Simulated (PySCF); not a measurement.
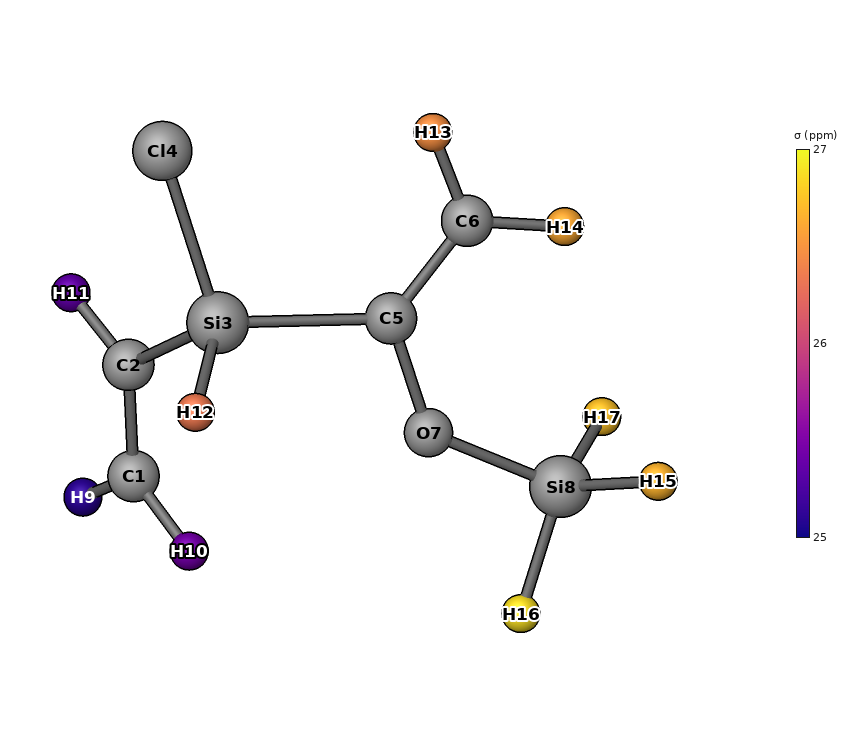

Atoms are coloured by their isotropic NMR shieldings (H only, the others grey). The geometry was computed by an optimisation with GFN2-xTB. No frequency run is at hand to confirm it as a minimum. Method: GIAO PBE0/pcSseg-1 NMR shielding, non-relativistic, gas phase (PySCF 2.14.0).

List the isotropic NMR shieldings of the H atoms.

```
atom  σ (ppm)
  H9    25.11
 H10    25.45
 H11    25.35
 H12    26.34
 H13    26.47
 H14    26.61
 H15    26.67
 H16    26.88
 H17    26.74
```

The geometry is semi-empirical. Around Si such bond lengths and angles can be off by a tenth of an ångström or more and by several degrees, and values that hang on the shape move with them.

Time and hardware: the PBE0/pcSseg-1 NMR shielding run behind this (17 atoms in its input) needed 39 s of wall time on one thread of Arm Neoverse V1, with a peak memory of 0.92 GiB. The host was shared with other jobs, which can slow a run.
